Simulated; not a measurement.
# 1T-TiTe2 monolayer in a perpendicular field

What dipole does a perpendicular field induce in the 1T-TiTe2 monolayer? A positive field points along +c.

Method: plane-wave DFT, PBE-D3(BJ), built-in PAW, in the first sound run; inputs show where later runs differ.

### Step 1. Starting point

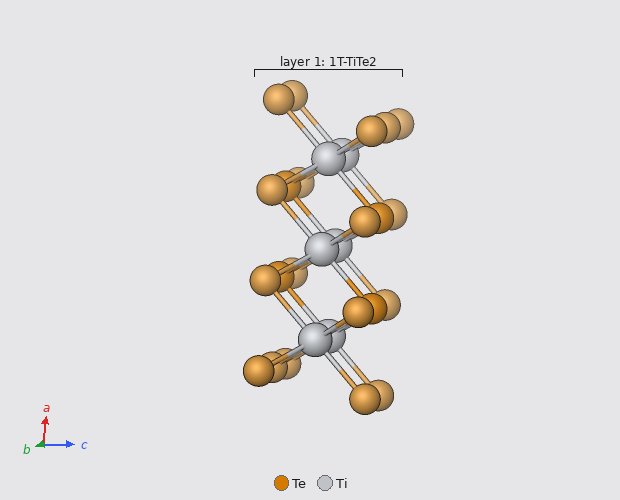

The starting structure, seen from the side, with the c axis across the page (tellurium orange, titanium light grey). 2×1×1 cells are drawn. Some periodic images of atoms are drawn too.

The cell holds 3 atoms: 2 Te and 1 Ti. Its edges and angles: a = 3.750 Å, b = 3.750 Å, c = 21.676 Å, α = 90.0°, β = 90.0°, γ = 120.0°. Vacuum lies along c.

### Step 2. Relaxing the slab

The starting cell is a guess, so the in-plane lattice and the atoms are relaxed first, with the slab cut off from its images along the normal. The program lengthens the vector along the normal by itself, so c and the volume that it reports differ from the typed ones.

Contents of input.yaml:

```yaml
crystal:
  lattice:
    - [3.75, 0.0, 0.0]
    - [-1.875, 3.2475952642, 0.0]
    - [0.0, 0.0, 21.6759216531]
  atoms:
    - { symbol: Te, position: [0.6666666667, 0.3333333333, 0.4152072583] }
    - { symbol: Ti, position: [0.0, 0.0, 0.5] }
    - { symbol: Te, position: [0.3333333333, 0.6666666667, 0.5847927417] }
  periodic: [true, true, false]
kpoints:
  mp_grid: { grid: [12, 12, 1] }
hamiltonian:
  xc: pbe
  dispersion: d3bj
scf:
  occupations: { method: fermi_dirac, width: 0.05 }
  convergence: { dr2_threshold: 1.0e-09 }
relax:
  f_tol: 0.004
  max_steps: 90
  cell: {}
output:
  write_potential: true
  write_density: true
  volumetric_format: npy
```

Launch:

```sh
$ dft run input.yaml --threads 4 --pin off --max-ram 6144MiB --backend cpu --events-out ev --progress --plain --runs-dir out
```

Numbers of over 12 decimals in the logs are rounded to 6 here.

Output:

```text
Warning: crystal.periodic: the lattice vector that does not repeat stood 0.000° off the slab's normal, 21.676 Å along it as the deck builds it. The run solves the slab on a vector along the normal, 31.152 Å long, with every atom where it was (on the deck's vector they left 18.00 Å outside them, and the widest stretch free of ions among them is 1.84 Å). A fractional position that the run reports is one of the run's ce [...]
Warning: relax.cell: scf.convergence.dr2_threshold = 1e-9 eV is looser than the 1.60401360113e-10 eV advised for a relaxation that steers and ends on the stress (1e-10 eV for each atom of the cell: 3, times the square of relax.cell.stress_2d_tol = 0.05 N/m over 13.7 Å (the atoms' height at the walk's start and 5 Å past either face), 3.656e-2 GPa, over a crystal's default 0.05). What an SCF threshold leaves in a stress goes as its square root, and in the free energy as the threshold itself, and one threshold admits the most on a small cell: [figures from the program's tests cut] Set scf.convergence.dr2_threshold to 1.60401360113e-10 eV or tighter. [rest of the remark cut]
crystal.periodic: the lattice vector that does not repeat stood 0.000° off the slab's normal, 21.676 Å along it as the deck builds it. The run solves the slab on a vector along the normal, 31.152 Å long, with every atom where it was (on the deck's vector they left 18.00 Å outside them, and the widest stretch free of ions among them is 1.84 Å). A fractional position that the run reports is one of the run's cell, which [...]
Engine: dft, aarch64-unknown-linux-gnu
Pseudopotentials: kind: paw
Pseudopotential: Te, paw, valence charge 16, recommended cutoff 420 eV (normal), Te.paw
Pseudopotential: Ti, paw, valence charge 12, recommended cutoff 420 eV (normal), Ti.paw
Functional definition: PBE
  parameter kappa = 0.804
  parameter beta = 0.066725
  exchange = pbe_x(kappa = kappa, mu = beta*pi^2/3)
  correlation = pbe_c(beta = beta)
Crystal: 3 atoms, lattice volume = 379.382 Å³
Basis set: ecut = 420 eV, 7473 PW (Γ), exchange–correlation on 54×54×432 points (8 copies of the dense FFT grid, shifted against one another)
Bands: 27, of which v1, the nominal top of the filled ones, is band 22 counted from 1 (21 counted from 0)
Symmetry: 12 space group operations
Space group: P-3m1 (ITA 164), of the structure as read, at distance tolerance 7.2e-5 Å
k-points: 19 of 144
Non-local potential: Te, projectors of the file, l = 0: 2, l = 1: 2, l = 2: 2, l = 3: 2
Non-local potential: Ti, projectors of the file, l = 0: 3, l = 1: 2, l = 2: 3, l = 3: 1
PAW form: soft (Blöchl's): semilocal exchange-correlation on the pseudo side does not see the compensation charge
PAW one-centre angular grid: Te, 590 points (default); XC on 64 Gauss nodes
PAW one-centre angular grid: Ti, 590 points (default); XC on 64 Gauss nodes
Initial density: superposition of atomic densities (neutral atoms: chi_scale 0, normalization atom), corrected by the library's trained network
Initial wavefunctions: pseudopotential atomic-orbital guess
Functional: x = pbe(κ = 0.804, μ = 0.219515), c = pbe(β = 0.066725)
SCF iter   1: F=—  HF=-16462.615636 eV  |F-HF|=—  |Δ(HF+E_count)|=         —  Δρ=1.59e-3  dr2=2.33e-2  ethr=1.77e-3  ⟨swp⟩=12.6  Hψ=3235  notcnv=0
preconditioner: auto → LDOS  [metal: Δε(μ)=0.026 eV  Ē_g=5.981 eV  σ=0.050 eV  W_gap=0.13  n_scr=18 (ndim 8)  ℏωp=7.6 eV  f_vac=0.749  D(μ)=1.48/eV (n_scr^D=8)  β→1.0]
SCF iter   2: F=—  HF=-16462.616779 eV  |F-HF|=—  |Δ(HF+E_count)|=   1.14e-3  Δρ=1.76e-3  dr2=3.78e-2  ethr=5.29e-5  ⟨swp⟩=3.6  Hψ=1382  notcnv=0
SCF iter   3: F=—  HF=-16462.613809 eV  |F-HF|=—  |Δ(HF+E_count)|=   2.97e-3  Δρ=3.07e-4  dr2=1.70e-3  ethr=5.29e-5  ⟨swp⟩=2.2  Hψ=741  notcnv=0
SCF iter   4: F=—  HF=-16462.613640 eV  |F-HF|=—  |Δ(HF+E_count)|=   1.69e-4  Δρ=1.11e-4  dr2=8.27e-5  ethr=3.87e-6  ⟨swp⟩=3.1  Hψ=807  notcnv=0
SCF iter   5: F=—  HF=-16462.613620 eV  |F-HF|=—  |Δ(HF+E_count)|=   2.07e-5  Δρ=2.22e-5  dr2=1.24e-6  ethr=1.88e-7  ⟨swp⟩=3.3  Hψ=913  notcnv=0
SCF iter   6: F=—  HF=-16462.613679 eV  |F-HF|=—  |Δ(HF+E_count)|=   5.91e-5  Δρ=6.74e-6  dr2=3.08e-7  ethr=2.82e-9  ⟨swp⟩=3.3  Hψ=1184  notcnv=0
SCF iter   7: F=—  HF=-16462.613679 eV  |F-HF|=—  |Δ(HF+E_count)|=   5.80e-7  Δρ=1.91e-6  dr2=8.96e-9  ethr=7.00e-10  ⟨swp⟩=3.7  Hψ=1129  notcnv=0
SCF iter   8: F=—  HF=-16462.613679 eV  |F-HF|=—  |Δ(HF+E_count)|=   1.01e-7  Δρ=6.78e-7  dr2=2.30e-9  ethr=2.27e-12  ⟨swp⟩=12.5  Hψ=3861  notcnv=0
SCF iter   9: F=-16462.613679 eV  HF=-16462.613679 eV  |F-HF|=5.17e-10  |Δ(HF+E_count)|=   2.17e-9  Δρ=1.71e-7  dr2=1.24e-10  ethr=2.27e-12  ⟨swp⟩=9.1  Hψ=2805  notcnv=0
SCF 1 converged in 9 iterations: F = -16462.613679 eV  dr2 = 1.24e-10
  greatest PAW one-centre occupation: 0.999 electrons in one spin orbital (limit 2), on the Ti atom at site 1 (counted from 0), in its partial waves of l = 0
relax step   1: F+E_penalty+E_count = -16462.61367945 eV  Δ(F+E_penalty+E_count) = +0.000e0 eV  max|allowed force component| = 8.476e-1 eV/Å  Δτ_max = 0.0000 Å  P = -2.826 N/m  Ω = 379.382 Å³  fix = [c, alpha, beta]  reactions: c -0.000 N/m  (9 SCF iters, accepted)
Crystal: 3 atoms, lattice volume = 373.475 Å³
Basis set: ecut = 420 eV, 7341 PW (Γ), exchange–correlation on 54×54×432 points (8 copies of the dense FFT grid, shifted against one another)
Initial density: handed on by an earlier stage of this run
Initial wavefunctions: those handed on with the density
iter 1 solved again at ethr=1.04e-3 eV; its pass at ethr=3.10e-3 eV (dr2=4.58e-1 eV) is discarded
SCF iter   1: F=—  HF=-16462.670040 eV  |F-HF|=—  |Δ(HF+E_count)|=         —  Δρ=7.08e-3  dr2=4.61e-1  ethr=1.04e-3  ⟨swp⟩=1.9  Hψ=3713  notcnv=0
preconditioner: auto → LDOS  [metal: Δε(μ)=0.072 eV  Ē_g=6.238 eV  σ=0.050 eV  W_gap=0.34  n_scr=18 (ndim 8)  ℏωp=7.7 eV  f_vac=0.763  D(μ)=1.42/eV (n_scr^D=8)  β→1.0]
SCF iter   2: F=—  HF=-16462.674580 eV  |F-HF|=—  |Δ(HF+E_count)|=   4.54e-3  Δρ=6.88e-3  dr2=4.99e-1  ethr=1.04e-3  ⟨swp⟩=3.8  Hψ=910  notcnv=0
SCF iter   3: F=—  HF=-16462.625065 eV  |F-HF|=—  |Δ(HF+E_count)|=   4.95e-2  Δρ=7.55e-4  dr2=7.54e-3  ethr=1.04e-3  ⟨swp⟩=3.1  Hψ=869  notcnv=0
SCF iter   4: F=—  HF=-16462.623012 eV  |F-HF|=—  |Δ(HF+E_count)|=   2.05e-3  Δρ=3.56e-4  dr2=1.11e-3  ethr=1.71e-5  ⟨swp⟩=4.3  Hψ=1345  notcnv=0
SCF iter   5: F=—  HF=-16462.622755 eV  |F-HF|=—  |Δ(HF+E_count)|=   2.56e-4  Δρ=7.56e-5  dr2=9.54e-5  ethr=2.53e-6  ⟨swp⟩=3.7  Hψ=1052  notcnv=0
SCF iter   6: F=—  HF=-16462.622761 eV  |F-HF|=—  |Δ(HF+E_count)|=   5.36e-6  Δρ=1.76e-5  dr2=1.38e-6  ethr=2.17e-7  ⟨swp⟩=3.1  Hψ=828  notcnv=0
[...]
Basis set: ecut = 420 eV, 7293 PW (Γ), exchange–correlation on 54×54×432 points (8 copies of the dense FFT grid, shifted against one another)
iter 1 solved again at ethr=2.47e-4 eV; its pass at ethr=3.10e-3 eV (dr2=1.09e-1 eV) is discarded
SCF iter   1: F=—  HF=-16462.729228 eV  |F-HF|=—  |Δ(HF+E_count)|=         —  Δρ=3.53e-3  dr2=9.88e-2  ethr=2.47e-4  ⟨swp⟩=2.0  Hψ=3243  notcnv=0
preconditioner: auto → LDOS  [metal: Δε(μ)=0.186 eV  Ē_g=6.272 eV  σ=0.050 eV  W_gap=0.48  n_scr=18 (ndim 8)  ℏωp=7.7 eV  f_vac=0.752  D(μ)=1.28/eV (n_scr^D=6)  β→1.0]
SCF iter   2: F=—  HF=-16462.732858 eV  |F-HF|=—  |Δ(HF+E_count)|=   3.63e-3  Δρ=3.67e-3  dr2=1.44e-1  ethr=2.25e-4  ⟨swp⟩=3.7  Hψ=844  notcnv=0
SCF iter   3: F=—  HF=-16462.721025 eV  |F-HF|=—  |Δ(HF+E_count)|=   1.18e-2  Δρ=6.27e-4  dr2=4.88e-3  ethr=2.25e-4  ⟨swp⟩=3.0  Hψ=904  notcnv=0
SCF iter   4: F=—  HF=-16462.720375 eV  |F-HF|=—  |Δ(HF+E_count)|=   6.51e-4  Δρ=1.96e-4  dr2=2.21e-4  ethr=1.11e-5  ⟨swp⟩=3.1  Hψ=814  notcnv=0
SCF iter   5: F=—  HF=-16462.720315 eV  |F-HF|=—  |Δ(HF+E_count)|=   5.94e-5  Δρ=3.76e-5  dr2=3.52e-6  ethr=5.03e-7  ⟨swp⟩=3.4  Hψ=1043  notcnv=0
SCF iter   6: F=—  HF=-16462.720380 eV  |F-HF|=—  |Δ(HF+E_count)|=   6.44e-5  Δρ=1.11e-5  dr2=3.28e-7  ethr=7.99e-9  ⟨swp⟩=3.5  Hψ=1102  notcnv=0
SCF iter   7: F=—  HF=-16462.720381 eV  |F-HF|=—  |Δ(HF+E_count)|=   1.44e-6  Δρ=2.05e-6  dr2=1.02e-8  ethr=7.45e-10  ⟨swp⟩=3.0  Hψ=865  notcnv=0
SCF iter   8: F=-16462.720381 eV  HF=-16462.720381 eV  |F-HF|=2.75e-9  |Δ(HF+E_count)|=   8.04e-8  Δρ=3.12e-7  dr2=1.66e-10  ethr=2.27e-12  ⟨swp⟩=12.7  Hψ=3887  notcnv=0
SCF 3 converged in 8 iterations: F = -16462.720381 eV  dr2 = 1.66e-10
relax step   3: F+E_penalty+E_count = -16462.72038120 eV  Δ(F+E_penalty+E_count) = -9.756e-2 eV  max|allowed force component| = 7.448e-2 eV/Å  Δτ_max = 0.1160 Å  P = -0.608 N/m  Ω = 370.692 Å³  energy of the carried Pulay correction = +2.620e-4 eV  fix = [c, alpha, beta]  reactions: c -0.000 N/m  (8 SCF iters, accepted)
[...]
relax step   4: F+E_penalty+E_count = -16462.72322680 eV  Δ(F+E_penalty+E_count) = -2.846e-3 eV  max|allowed force component| = 1.359e-2 eV/Å  Δτ_max = 0.0006 Å  P = -0.204 N/m  Ω = 367.267 Å³  energy of the carried Pulay correction = +3.670e-4 eV  fix = [c, alpha, beta]  reactions: c -0.000 N/m  (8 SCF iters, accepted)
[...]
relax step   5: F+E_penalty+E_count = -16462.72368392 eV  Δ(F+E_penalty+E_count) = -4.571e-4 eV  max|allowed force component| = 2.246e-3 eV/Å  Δτ_max = 0.0030 Å  P = +0.006 N/m  Ω = 365.135 Å³  energy of the carried Pulay correction = +4.328e-4 eV  fix = [c, alpha, beta]  reactions: c +0.000 N/m  (8 SCF iters, accepted)
Basis set: ecut = 420 eV, 7149 PW (Γ), exchange–correlation on 50×50×432 points (8 copies of the dense FFT grid, shifted against one another)
Initial wavefunctions: pseudopotential atomic-orbital guess (no wavefunctions were taken with the density)
iter 1 solved again at ethr=5.37e-7 eV; its pass at ethr=3.10e-3 eV (dr2=2.36e-4 eV) is discarded
SCF iter   1: F=—  HF=-16462.723170 eV  |F-HF|=—  |Δ(HF+E_count)|=         —  Δρ=1.74e-5  dr2=1.59e-7  ethr=5.37e-7  ⟨swp⟩=5.3  Hψ=5133  notcnv=0
eigensolver tolerance schedule: the retry pair's looser diagonalisation over-reported the residual by 1490.38 of it (diagonalisation noise at 0.35 of the residual, at the tolerance the schedule requests for it); recorded, not acted on — ethr = c·dr2/N_el stays at c = 1.0e-1
preconditioner: auto → LDOS  [metal: Δε(μ)=0.072 eV  Ē_g=6.275 eV  σ=0.050 eV  W_gap=0.35  n_scr=18 (ndim 8)  ℏωp=7.8 eV  f_vac=0.753  D(μ)=1.26/eV (n_scr^D=6)  β→1.0]
SCF iter   2: F=—  HF=-16462.723222 eV  |F-HF|=—  |Δ(HF+E_count)|=   5.14e-5  Δρ=5.40e-6  dr2=8.15e-8  ethr=3.60e-10  ⟨swp⟩=5.2  Hψ=1628  notcnv=0
SCF iter   3: F=—  HF=-16462.723222 eV  |F-HF|=—  |Δ(HF+E_count)|=   6.24e-8  Δρ=1.25e-6  dr2=9.85e-9  ethr=1.85e-10  ⟨swp⟩=2.4  Hψ=977  notcnv=0
SCF iter   4: F=—  HF=-16462.723222 eV  |F-HF|=—  |Δ(HF+E_count)|=   6.89e-9  Δρ=5.91e-7  dr2=4.35e-9  ethr=2.24e-11  ⟨swp⟩=3.2  Hψ=1072  notcnv=0
SCF iter   5: F=-16462.723222 eV  HF=-16462.723222 eV  |F-HF|=1.81e-9  |Δ(HF+E_count)|=   2.77e-9  Δρ=9.08e-8  dr2=1.52e-11  ethr=2.27e-12  ⟨swp⟩=13.8  Hψ=4320  notcnv=0
SCF 6 converged in 5 iterations: F = -16462.723222 eV  dr2 = 1.52e-11
relax step   6: F+E_penalty+E_count = -16462.72322153 eV  Δ(F+E_penalty+E_count) = +4.624e-4 eV  max|allowed force component| = 2.320e-3 eV/Å  Δτ_max = 0.0000 Å  P = +0.008 N/m  Ω = 365.135 Å³  fix = [c, alpha, beta]  reactions: c +0.000 N/m  stress off target by 7.73e-3 N/m on what of the cell is left free  SCF on the basis re-selected at this cell (its energy is not comparable with the rows above)  (5 SCF iters)
basis re-selected at this cell: Δ(F+E_penalty+E_count) = +4.624e-4 eV, ΔP = +0.002 N/m vs the last step (what re-selecting the basis moved, of the pressure what is left beyond the Pulay correction that the steps carried, after the strain that the cell walked since its last selection, with what the two solves' SCF thresholds leave and, on support functions, any second-order correction that the steps lacked; it is no measure of the basis error at this ecutwfc). The dense FFT grid was sized anew with the basis: this SCF ran on 25×25×216 points, the steps before it on 27×27×216, so part of this shift can come from that change (see relax.cell in the input reference). [rest of the remark cut]
SCF converged after 5 iterations
Free energy (F): -16462.723222 eV
Harris-Foulkes:  -16462.723222 eV  (|F-HF|=1.81e-9)
Internal energy: -16462.712704 eV  (E = F + TS)
E sigma→0 (E₀):  -16462.717963 eV
Entropy (-TS):   -0.010517 eV (-3.506 meV/atom)
Fermi energy:    -4.768333 eV
--- Per-component energies (eV) ---
  E_band       = -1326.578306
  E_kinetic    = 633.664709
  E_local      = -92370.002516  (includes V_loc(G=0)·N_el)
  E_nonlocal   = -611.994176
  E_hartree    = 46141.903793
  E_xc         = -346.578019
  E_vxc        = -330.906892  (∫ρ·V_xc dr)
  E_paw        = -10372.562674  (= ΣΔE_a)
  E_vpaw       = -931.146396  (= ΣTr[D̂ρ^β])
  E_aug_tail   = -0.000245  (compensation charges beyond the density's cutoff)
  E_ewald      = 40463.935307
  E_disp       = -1.078884  (pairwise vdW)
  E_smearing   = -0.010517  (= −TS)
  E_closure    = 0.000000  (closes the sum)
  Σ components = -16462.723222   (vs F -16462.723222, Δ=0.00e0)
--- Forces (eV/Å), atoms counted from 1 ---
  atom   1  Te     0.00000000     0.00000000    -0.00231988
  atom   2  Ti     0.00000000     0.00000000     0.00000000
  atom   3  Te     0.00000000    -0.00000000     0.00231988
  max |Σ_I F_I| component: 0.00e0 eV/Å
--- 2D stress c σ (N/m, compression-positive) ---
        0.007728      -0.000000       0.000000
       -0.000000       0.007728       0.000000
        0.000000       0.000000       0.000000
  P = ½ c Tr σ = 0.0077 N/m
--- Band table (eV; the first three rows and the last of 19) ---
  k-point 0: bands = [... 18 lower, -6.1172, -6.1172, -4.3285, -4.2703, -4.2703, -3.4073, -3.4073, -1.2340, ... 1 higher]
  k-point 1: bands = [... 18 lower, -6.1069, -5.9190, -4.7368, -4.4836, -4.3283, -3.4848, -3.2777, -1.7191, ... 1 higher]
  k-point 2: bands = [... 18 lower, -6.0993, -5.9677, -5.7143, -4.8496, -4.4152, -3.4770, -3.1566, -2.3618, ... 1 higher]
  k-point 18: bands = [... 18 lower, -8.5194, -7.6261, -6.7711, -6.7711, -3.5405, -3.4997, -3.4997, -2.2332, ... 1 higher]
  the weakly bound empty levels are not read free of the cell's end (no_gap_told)
--- Relaxed structure (5 steps of the walk, 5 accepted, 1 SCFs on fresh bases) ---
  F+E_penalty+E_count = -16462.72322153 eV   max|allowed force component| = 2.320e-3 eV/Å   (the final SCF, on the basis selected at the relaxed cell)
  cell:  # Å, volume = 365.1345 Å³
    - [3.678911, 0, 0]
    - [-1.839455, 3.186030, 0]
    - [0, 0, 31.151843]
  atoms:
    - { symbol: Te, position: [0.666667, 0.333333, 0.291346] }
    - { symbol: Ti, position: [0, 0, 0.347908] }
    - { symbol: Te, position: [0.333333, 0.666667, 0.404469] }
```

Elapsed: 44 s, on 4 threads of Arm Neoverse N1, shared host; peak memory 0.78 GiB.

The steps of the relaxation:

| step | energy less that of the first step (eV) | largest force component (eV/Å) | volume (Å³) |
| --- | --- | --- | --- |
| 1 | 0.0000 | 0.8477 | 379.38 |
| 2 | -0.0091 | 0.9612 | 373.47 |
| 3 | -0.1067 | 0.0745 | 370.69 |
| 4 | -0.1095 | 0.0136 | 367.27 |
| 5 | -0.1100 | 0.0022 | 365.13 |
| 6* | -0.1095 | 0.0023 | 365.13 |

Relaxation steps marked * repeat the geometry before them on a plane-wave basis chosen anew for their cell, so energy and pressure can jump there.

The run keeps the 12 symmetry operations that it works with, so distortions that break them were not tested.

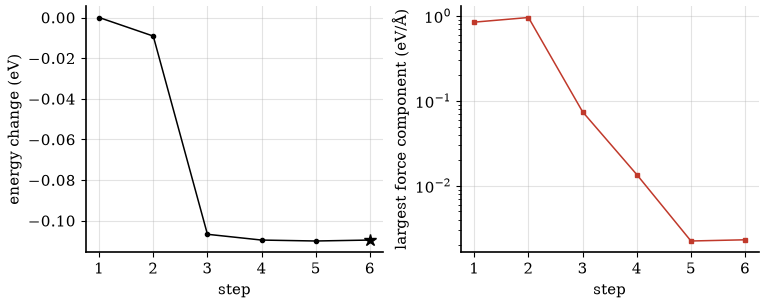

Energy and largest force along the relaxation. Stars mark steps on a basis chosen anew.

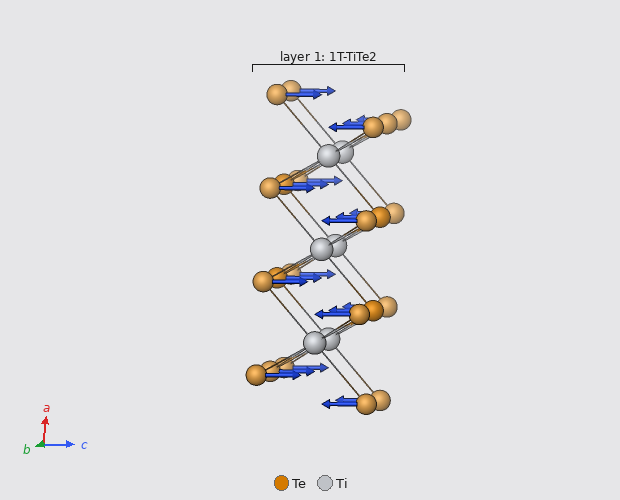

Displacements in the relaxation, exaggerated, measured against the changing cell; the longest in the cell stands for 0.08 Å. 2×1×1 cells are drawn. Some periodic images of atoms are drawn too.

| cell as run | before | after | change |
| --- | --- | --- | --- |
| a (Å) | 3.750 | 3.679 | -1.9 % |
| b (Å) | 3.750 | 3.679 | -1.9 % |

The atoms that moved most (Å, along periodic axes as changes of fractional coordinates times the final cell, across vacuum about the mean position):

| atom | dx | dy | dz | length |
| --- | --- | --- | --- | --- |
| Te3 | 0.000 | 0.000 | -0.076 | 0.076 |
| Te1 | 0.000 | 0.000 | 0.076 | 0.076 |

The relaxed structure:

```xyz
3
Lattice="3.6789 0.0000 0.0000 -1.8395 3.1860 0.0000 0.0000 0.0000 31.1518" Properties=species:S:1:pos:R:3
Te    1.8395    1.0620    9.0760
Ti    0.0000    0.0000   10.8380
Te    0.0000    2.1240   12.5999
```

Numbers from this step:

```
energy at zero smearing : -16462.7180 eV
```

The lattice constant a goes from 3.750 to 3.679 Å.

(Continued in part 2 of 4.)

[Logs are printed without paths, hosts, clocks, repeated set-up lines and the standing remarks that a program may print on its own settings, such as how far it seeks lower states.]

[Hosts, paths, dates, database ids (printed as entryN), source tags and the programs' standing remarks are cut or masked in the printed files.]

[Maps of the electrostatic potential energy from the program leave out the sawtooth potential of an applied field or a dipole correction, so their vacuum need not be flat; planar profiles and work functions include it.]
